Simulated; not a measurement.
# Bands, cutoff and cost in G0W0 for GaN (honeycomb multilayer)

Wanted: a G0W0 gap for GaN (honeycomb multilayer) that is converged in bands and cutoff, or an estimate of the limit.

Program: an electronic-structure code. Level of theory: G0W0 on PBE, plane waves, PAW; PAW set soft_1. Results are calculated unless marked as measured.

### Step 1. Starting point

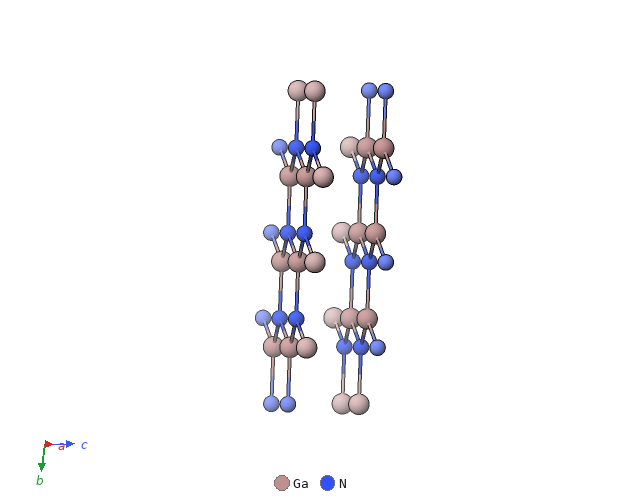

Start, viewed from the side, with the c axis across the page; gallium pink, nitrogen blue. 2×3×1 cells are drawn. Some periodic images of atoms are drawn too.

The cell holds 4 atoms: 2 Ga and 2 N. Cell: a = 3.267 Å, b = 3.267 Å, c = 28.100 Å, α = 90.0°, β = 90.0°, γ = 120.0°. Regions: layer 1 (GaN-hc), 2 atoms (1 Ga and 1 N); layer 2 (GaN-hc), 2 atoms (1 Ga and 1 N). Vacuum lies along c.

The structure was relaxed with PBE-D3(BJ). The runs that relaxed it are not among those shown. The Coulomb interaction is cut off across the vacuum.

### Step 2. 127 empty bands, screening to 36 eV

Now the one-shot GW correction: screening in the RPA, then the self-energy of the levels asked for. This step takes PAW set soft_1 files.

File input.yaml:

```yaml
crystal:
  lattice:
    - [3.2666589808, 0.0, 0.0]
    - [-1.6333294904, 2.8290096629, 0.0]
    - [0.0, 0.0, 28.1]
  atoms:
    - { symbol: Ga, position: [0.3333333333, 0.6666666667, 0.4589576017] }
    - { symbol: "N", position: [0.6666666667, 0.3333333333, 0.456421385] }
    - { symbol: Ga, position: [0.6666666667, 0.3333333333, 0.5410423983] }
    - { symbol: "N", position: [0.3333333333, 0.6666666667, 0.543578615] }
  periodic: [true, true, false]
kpoints:
  mp_grid: { grid: [6, 6, 1] }
hamiltonian:
  xc: pbe
  pseudopotentials: { kind: paw, paw: { folder: soft_1 } }
scf:
  occupations: { method: fixed }
gw:
  n_empty_bands: 127
  ecut_chi: 36
  qp_bands: [v2, c2]
  qp_kpoints: band_edges
  screening: { model: contour_deformation }
```

Command:

```sh
$ dft run input.yaml --threads 4 --pin off --max-ram 17510MiB --backend cpu --events-out ev --progress --plain --runs-dir out
```

Numbers of over 12 decimals in the logs are rounded to 6 here.

Output:

```text
Engine: dft, aarch64-unknown-linux-gnu
Pseudopotentials: kind: paw
Pseudopotential: Ga, paw, valence charge 13, recommended cutoff 420 eV (normal), soft_1/Ga.paw
Pseudopotential: N, paw, valence charge 5, recommended cutoff 420 eV (normal), soft_1/N.paw
Functional definition: PBE
  parameter kappa = 0.804
  parameter beta = 0.066725
  exchange = pbe_x(kappa = kappa, mu = beta*pi^2/3)
  correlation = pbe_c(beta = beta)
Crystal: 4 atoms, lattice volume = 259.684 Å³
Basis set: ecut = 420 eV, 5169 PW (Γ)
Bands: 22, of which v1, the nominal top of the filled ones, is band 18 counted from 1 (17 counted from 0)
Symmetry: 12 space group operations
Space group: P-3m1 (ITA 164), of the structure as read, at distance tolerance 6.4e-5 Å
k-points: 7 of 36
Non-local potential: Ga, projectors of the file, l = 0: 2, l = 1: 2, l = 2: 3, l = 3: 1
Non-local potential: N, projectors of the file, l = 0: 2, l = 1: 2, l = 2: 1
PAW form: soft (Blöchl's): semilocal exchange-correlation on the pseudo side does not see the compensation charge
PAW one-centre angular grid: Ga, 590 points (default); XC on 64 Gauss nodes
PAW one-centre angular grid: N, 110 points (default); XC on 64 Gauss nodes
Initial density: superposition of atomic densities (neutral atoms: chi_scale 0, normalization atom)
Initial wavefunctions: pseudopotential atomic-orbital guess
Functional: x = pbe(κ = 0.804, μ = 0.219515), c = pbe(β = 0.066725)
SCF iter   1: F=—  HF=-8339.372371 eV  |F-HF|=—  |Δ(HF+E_count)|=         —  Δρ=7.25e-2  dr2=1.67e1  ethr=3.10e-3  ⟨swp⟩=6.0  Hψ=762  notcnv=0  defer=12
preconditioner: auto → none  [insulator: Δε(μ)=3.920 eV  Ē_g=15.490 eV  n_scr=16 (ndim 8)  ℏωp=13.8 eV  f_vac=0.756  ε∞_Penn≈1.8]
SCF iter   2: F=—  HF=-8336.013794 eV  |F-HF|=—  |Δ(HF+E_count)|=    3.36e0  Δρ=4.93e-2  dr2=5.14e0  ethr=3.10e-3  ⟨swp⟩=4.3  Hψ=465  notcnv=0  defer=10
SCF iter   3: F=—  HF=-8334.674900 eV  |F-HF|=—  |Δ(HF+E_count)|=    1.34e0  Δρ=1.18e-2  dr2=1.93e-1  ethr=3.10e-3  ⟨swp⟩=3.0  Hψ=415  notcnv=0  defer=11
SCF iter   4: F=—  HF=-8334.707962 eV  |F-HF|=—  |Δ(HF+E_count)|=   3.31e-2  Δρ=4.42e-3  dr2=1.40e-1  ethr=5.36e-4  ⟨swp⟩=3.7  Hψ=363  notcnv=0  defer=14
SCF iter   5: F=—  HF=-8334.662270 eV  |F-HF|=—  |Δ(HF+E_count)|=   4.57e-2  Δρ=1.20e-3  dr2=6.01e-3  ethr=3.88e-4  ⟨swp⟩=3.1  Hψ=299  notcnv=0  defer=14
SCF iter   6: F=—  HF=-8334.659744 eV  |F-HF|=—  |Δ(HF+E_count)|=   2.53e-3  Δρ=4.96e-4  dr2=6.88e-4  ethr=1.67e-5  ⟨swp⟩=3.0  Hψ=312  notcnv=0  defer=14
SCF iter   7: F=—  HF=-8334.659715 eV  |F-HF|=—  |Δ(HF+E_count)|=   2.93e-5  Δρ=2.38e-4  dr2=1.55e-4  ethr=1.91e-6  ⟨swp⟩=3.0  Hψ=380  notcnv=0  defer=14
SCF iter   8: F=—  HF=-8334.659665 eV  |F-HF|=—  |Δ(HF+E_count)|=   4.99e-5  Δρ=1.44e-4  dr2=9.87e-5  ethr=4.29e-7  ⟨swp⟩=2.9  Hψ=331  notcnv=0  defer=14
SCF iter   9: F=—  HF=-8334.659627 eV  |F-HF|=—  |Δ(HF+E_count)|=   3.80e-5  Δρ=2.16e-5  dr2=1.75e-6  ethr=2.74e-7  ⟨swp⟩=2.0  Hψ=267  notcnv=0  defer=14
SCF iter  10: F=—  HF=-8334.659625 eV  |F-HF|=—  |Δ(HF+E_count)|=   1.45e-6  Δρ=5.01e-6  dr2=1.33e-7  ethr=4.87e-9  ⟨swp⟩=3.3  Hψ=394  notcnv=0  defer=14
SCF iter  11: F=-8334.659625 eV  HF=-8334.659625 eV  |F-HF|=2.25e-8  |Δ(HF+E_count)|=   3.21e-8  Δρ=2.25e-6  dr2=2.55e-8  ethr=2.78e-10  ⟨swp⟩=8.9  Hψ=677  notcnv=0
SCF 1 converged in 11 iterations: F = -8334.659625 eV  dr2 = 2.55e-8
  greatest PAW one-centre occupation: 0.995 electrons in one spin orbital (limit 2), on the Ga atom at site 2 (counted from 0), in its partial waves of l = 2
NSCF: frozen V_eff on 7 k-points
G₀W₀ screening: q 1/7
[... further progress lines ...]
SCF converged after 11 iterations
Free energy (F): -8334.659625 eV
Harris-Foulkes:  -8334.659625 eV  (|F-HF|=2.25e-8)
Internal energy: -8334.659625 eV  (E = F + TS)
E sigma→0 (E₀):  -8334.659625 eV
Fermi energy:    -5.394857 eV
--- Per-component energies (eV) ---
  E_band       = -547.228098
  E_kinetic    = 478.837559
  E_local      = -73914.512815  (includes V_loc(G=0)·N_el)
  E_nonlocal   = -110.377671
  E_hartree    = 37063.881368
  E_xc         = -243.336556
  E_vxc        = -259.951204  (∫ρ·V_xc dr)
  E_paw        = -4247.383923  (= ΣΔE_a)
  E_vpaw       = -868.971782  (= ΣTr[D̂ρ^β])
  E_aug_tail   = 0.001391  (compensation charges beyond the density's cutoff)
  E_ewald      = 32638.231022
  E_smearing   = -0.000000  (= −TS)
  E_closure    = 0.000000  (closes the sum)
  Σ components = -8334.659625   (vs F -8334.659625, Δ=0.00e0)
--- Band table (eV; the first three rows and the last of 7) ---
  k-point 0: bands = [... 14 lower, -6.2517, -6.2517, -5.6726, -5.6726, -3.2905, -1.6962 (-1.6961°), -0.5524, -0.2365]
  k-point 1: bands = [... 14 lower, -7.3364, -6.7956, -6.0795, -5.7246, -1.9286, -1.0086 (-1.0086°), 0.0929, 0.3227]
  k-point 2: bands = [... 14 lower, -7.8031, -7.6977, -6.8248, -5.4284, -0.9581, -0.4909, 0.4890, 1.4897]
  k-point 6: bands = [... 14 lower, -10.3624, -9.0112, -6.0217, -6.0217, 0.6991, 0.6991, 2.4328, 2.5475]
  ° read free of the cell's end (the report's vacuum.weakly_bound_levels)
--- G₀W₀: contour deformation, 6 samples at zero and on the imaginary axis and 2 off it, 36 q-points, 127 empty bands' worth ---
  eigenvalues of the whole cell's RPA ε∞ on this k-mesh (on a slab, of 1 + 4πα/V) = 1.1562, 2.1196, 2.1196; static W/v taken at q = 0 is 0.636942
  gw.qp_kpoints: band_edges: 7 of 7 stored k-points solved, in 1 pass; an edge of the gap read off the rows below is read off those points alone
    ik  band        ε_KS         Σx   Σc(E_QP)       V_xc       Z   E_QP_lin       E_QP  E_QP is
     0    17     -5.6726   -24.1481     3.2478   -20.4515  0.7664    -6.1259    -6.1215  root
     0    18     -5.6726   -24.1481     3.2478   -20.4515  0.7664    -6.1259    -6.1215  root
     0    19     -3.2905    -9.8369    -2.8999   -13.7729  0.8084    -2.2294    -2.2544  root
     0    20     -1.6962   -11.1663    -3.0311   -15.7318  0.7887    -0.0825    -0.1618  root
     1    17     -6.0795   -23.5365     3.3357   -19.7428  0.7632    -6.5422    -6.5375  root
     1    18     -5.7246   -20.5004     3.2521   -16.7168  0.7556    -6.2632    -6.2561  root
     1    19     -1.9286    -9.6817    -2.8042   -13.6321  0.8014    -0.7480    -0.7824  root
     1    20     -1.0086    -8.2774    -2.7735   -12.3029  0.7993     0.2869     0.2434  root
     2    17     -6.8248   -22.5098     3.5144   -18.5304  0.7560    -7.2951    -7.2898  root
     2    18     -5.4284   -21.2437     3.3715   -17.4011  0.7534    -5.9049    -5.8995  root
     2    19     -0.9581    -7.5726    -3.2416   -11.9190  0.8021     0.1802     0.1467  root
     2    20     -0.4909    -8.8949    -3.3685   -13.5411  0.7937     0.8380     0.7868  root
     3    17     -6.9609   -20.4629     3.6133   -16.2071  0.7389    -7.6165    -7.6033  root
     3    18     -5.6147   -21.4800     3.4511   -17.5110  0.7513    -6.1394    -6.1326  root
     3    19     -1.2941    -7.9348    -3.3868   -12.3782  0.8053    -0.2089    -0.2376  root
     3    20      0.0033    -9.6271    -3.6544   -14.6548  0.7905     1.4417     1.3766  root
     4    17     -7.0666   -22.2831     3.5016   -18.2459  0.7541    -7.6096    -7.6022  root
     4    18     -5.3949   -21.1274     3.3412   -17.3254  0.7545    -5.8608    -5.8556  root
     4    19     -0.5402    -8.3015    -3.0601   -12.5620  0.7960     0.7048     0.6603  root
     4    20     -0.5339    -6.0099    -2.8978    -9.9116  0.8059     0.4961     0.4700  root
     5    17     -6.9553   -20.3948     3.5883   -16.1569  0.7399    -7.6173    -7.6048  root
     5    18     -5.4673   -21.6406     3.4449   -17.7361  0.7521    -5.9322    -5.9270  root
     5    19     -0.3426    -6.8210    -3.3674   -11.2526  0.7991     0.7528     0.7215  root
     5    20      0.6983    -7.7932    -3.5121   -12.6177  0.7767     2.0649     2.0107  root
     6    17     -6.0217   -21.1647     3.4777   -17.1520  0.7487    -6.5643    -6.5567  root
     6    18     -6.0217   -21.1647     3.4777   -17.1520  0.7487    -6.5643    -6.5567  root
     6    19      0.6991    -6.7948    -3.5682   -11.5710  0.7838     1.9536     1.9071  root
     6    20      0.6991    -6.7948    -3.5682   -11.5710  0.7838     1.9536     1.9071  root
```

Elapsed: 12 s, on 4 threads of Arm Neoverse V2, shared host; peak memory 0.76 GiB.

In the SCF lines HF is the Harris–Foulkes energy and dr2 the Hartree energy of the density residual, in eV; the loop may stop once dr2 is under the threshold and the program's other checks hold. Hψ counts applications of the Hamiltonian.

Numbers from this step:

```yaml
bands_summed: 145
plane_waves_in_the_screening_matrix: 141
q_points_in_the_mesh: 36
g0w0_gap_on_the_mesh: 3.601 eV
k_of_the_valence_top: 0.1667, 0.1667, 0
k_of_the_conduction_bottom: 0, 0, 0
starting_gap_on_the_mesh: 2.104 eV
z_at_the_valence_top: 0.7545
z_at_the_conduction_bottom: 0.8084
least_direct_g0w0_gap_on_the_computed_points: 3.867 eV
```

The gap on the mesh goes from 2.10 eV to 3.60 eV, a correction of +1.50 eV. Between the two edge states, bare exchange in place of the xc potential would open the gap by 7.74 eV, and correlation takes back 6.24 eV.

### Step 3. 309 empty bands, screening to 65 eV

Bands and screening cutoff are moved together, since each hides the error of the other.

Changes to input.yaml since step 2:

```diff
@@ -18,5 +18,6 @@
   occupations: { method: fixed }
+  convergence: { dr2_threshold: 1.0e-10 }
 gw:
-  n_empty_bands: 127
-  ecut_chi: 36
+  n_empty_bands: 309
+  ecut_chi: 65.0
   qp_bands: [v2, c2]
```

Output:

```text
[...]
Crystal: 4 atoms, lattice volume = 259.684 Å³
Basis set: ecut = 420 eV, 5169 PW (Γ)
Bands: 22, of which v1, the nominal top of the filled ones, is band 18 counted from 1 (17 counted from 0)
Symmetry: 12 space group operations
[...]
k-points: 7 of 36
[...]
SCF iter   1: F=—  HF=-8339.372371 eV  |F-HF|=—  |Δ(HF+E_count)|=         —  Δρ=7.25e-2  dr2=1.67e1  ethr=3.10e-3  ⟨swp⟩=6.0  Hψ=762  notcnv=0  defer=12
[...]
SCF iter  13: F=-8334.659625 eV  HF=-8334.659625 eV  |F-HF|=1.82e-11  |Δ(HF+E_count)|=  1.35e-10  Δρ=7.73e-8  dr2=1.45e-11  ethr=1.00e-12  ⟨swp⟩=10.0  Hψ=784  notcnv=0
SCF 1 converged in 13 iterations: F = -8334.659625 eV  dr2 = 1.45e-11
[...]
NSCF: frozen V_eff on 7 k-points
G₀W₀ screening: q 1/7
[... further progress lines ...]
SCF converged after 13 iterations
Free energy (F): -8334.659625 eV
[...]
Internal energy: -8334.659625 eV  (E = F + TS)
E sigma→0 (E₀):  -8334.659625 eV
Fermi energy:    -5.394707 eV
[...]
--- Band table (eV; the first three rows and the last of 7) ---
  k-point 0: bands = [... 14 lower, -6.2516, -6.2516, -5.6725, -5.6725, -3.2904, -1.6961 (-1.6960°), -0.5524, -0.2365]
  k-point 1: bands = [... 14 lower, -7.3363, -6.7954, -6.0793, -5.7244, -1.9285, -1.0085 (-1.0085°), 0.0929, 0.3227]
  k-point 2: bands = [... 14 lower, -7.8029, -7.6975, -6.8247, -5.4283, -0.9581, -0.4908, 0.4890, 1.4897]
  k-point 6: bands = [... 14 lower, -10.3622, -9.0111, -6.0216, -6.0216, 0.6992, 0.6992, 2.4330, 2.5477]
  ° read free of the cell's end (the report's vacuum.weakly_bound_levels)
[...]
bands read: the sum over 327 bands ends inside a degenerate multiplet in 2 slots, whose members it reads at an even weight; the widest, k=0: bands 327 to 328 (counted from 1) at 1/2 each
[...]
0    17     -5.6725   -24.1481     3.0522   -20.4514  0.7601    -6.3261    -6.3169  root
     0    18     -5.6725   -24.1481     3.0522   -20.4514  0.7601    -6.3261    -6.3169  root
     0    19     -3.2904    -9.8368    -2.9756   -13.7728  0.8033    -2.3102    -2.3300  root
     0    20     -1.6961   -11.1662    -3.2251   -15.7316  0.7825    -0.3040    -0.3557  root
     1    17     -6.0793   -23.5364     3.1267   -19.7428  0.7575    -6.7566    -6.7463  root
     1    18     -5.7244   -20.5003     3.0800   -16.7167  0.7500    -6.4407    -6.4279  root
     1    19     -1.9285    -9.6816    -2.9292   -13.6319  0.7968    -0.8824    -0.9074  root
     1    20     -1.0085    -8.2771    -2.9338   -12.3023  0.7948     0.1161     0.0830  root
[...]
6    17     -6.0216   -21.1646     3.2893   -17.1519  0.7429    -6.7590    -6.7449  root
     6    18     -6.0216   -21.1646     3.2893   -17.1519  0.7429    -6.7590    -6.7449  root
     6    19      0.6992    -6.7948    -3.7958   -11.5710  0.7807     1.7071     1.6796  root
     6    20      0.6992    -6.7948    -3.7958   -11.5710  0.7807     1.7071     1.6796  root
```

Elapsed: 41 s, on 4 threads; peak memory 1.6 GiB.

Numbers from this step:

| Property | Result |
| --- | --- |
| bands summed | 327 |
| plane waves in the screening matrix | 301 |
| q-points in the mesh | 36 |
| G0W0 gap on the mesh | 3.707 eV |
| k of the valence top | 0.1667, 0.1667, 0 |
| k of the conduction bottom | 0, 0, 0 |
| starting gap on the mesh | 2.104 eV |
| Z at the valence top | 0.7481 |
| Z at the conduction bottom | 0.8033 |
| least direct G0W0 gap on the computed points | 3.987 eV |

Against the run with 6×6×1 mesh, 127 empty bands, screening to 36 eV, PAW set soft_1 files, the gap moves by +0.11 eV.

### Step 4. The runs together

Times are wall times on 4 threads of Arm Neoverse V2, shared host, good to a factor of about two.

| mesh | files | frequency | bands summed | cutoff (eV) | start (eV) | G0W0 (eV) | time | host memory (GiB) |
| --- | --- | --- | --- | --- | --- | --- | --- | --- |
| 6×6×1 | PAW set soft_1 | contour deformation | 145 | 36 | 2.104 | 3.601 | 12 s | 0.76 |
| 6×6×1 | PAW set soft_1 | contour deformation | 327 | 65 | 2.104 | 3.707 | 41 s | 1.6 |

How the two edges are built up, in eV (the quasiparticle level is the starting level plus Σx plus Σc less Vxc):

| run | edge | start | Σx | Σc | Vxc | Z | QP |
| --- | --- | --- | --- | --- | --- | --- | --- |
| 145 bands | valence top | -5.39 | -21.13 | 3.34 | -17.33 | 0.75 | -5.86 |
| 145 bands | conduction bottom | -3.29 | -9.84 | -2.90 | -13.77 | 0.81 | -2.25 |
| 327 bands | valence top | -5.39 | -21.13 | 3.16 | -17.33 | 0.75 | -6.04 |
| 327 bands | conduction bottom | -3.29 | -9.84 | -2.98 | -13.77 | 0.80 | -2.33 |

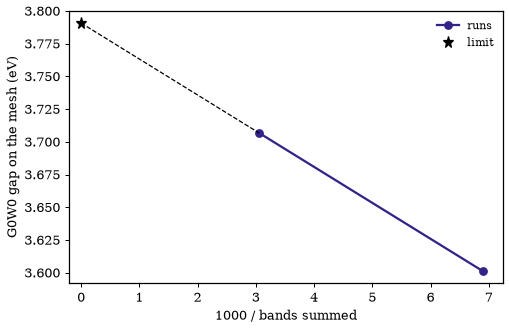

The gap against one over the number of bands; the dashed line carries the two highest rungs to the limit.

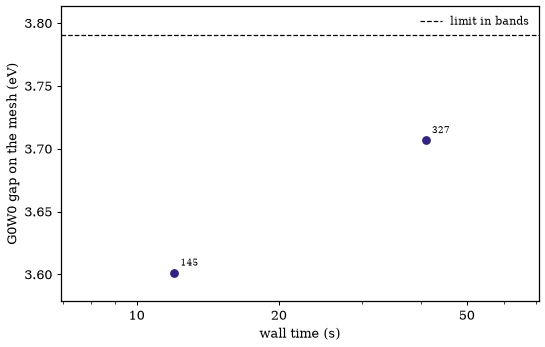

Result against wall time.

### Step 5. Results

```yaml
145_bands_36_ev: 3.601 eV
327_bands_65_ev: 3.707 eV
estimated_limit_in_bands_and_cutoff: 3.79 eV
mesh_and_start: 6×6×1, PBE
```

What this shows: A line in one over the bands through the two rungs gives 3.79 eV, +0.08 eV from the top rung; with two points alone it is an unchecked estimate. The rungs stand 0.19 eV (145 bands) and 0.08 eV (327 bands) from it. From 145 to 327 bands the gap moves by +0.11 eV while the time grows 3.4-fold. Σc changes by −0.18 eV at the valence top and −0.08 eV at the conduction bottom, so the valence edge carries most of the change. The 6×6×1 mesh misses a band edge: over a band path and its finer mesh (run apart) the PBE gap is 2.04 eV, so the G0W0 gap over the zone may lie about 0.06 eV below its value on the mesh. The mesh in the plane is coarse for a sheet; gap and any exciton binding can still move on denser ones. The many-body steps are scalar-relativistic: spin-orbit coupling is not in them.

[Paths, hosts, dates, memory and timing lines, banners, echoed tables and standing remarks are left out of the program output.]

[Logs are printed without paths, hosts, clocks, repeated set-up lines and the standing remarks that a program may print on its own settings, such as how far it seeks lower states.]

[Runs of the session that timed out or met a known fault of the program may be left out.]

[Cells called generated may have been cut or substituted from an entry of the Crystallography Open Database or the Materials Project.]

[Hosts, paths, dates, database ids (printed as entryN), source tags and the programs' standing remarks are cut or masked in the printed files.]
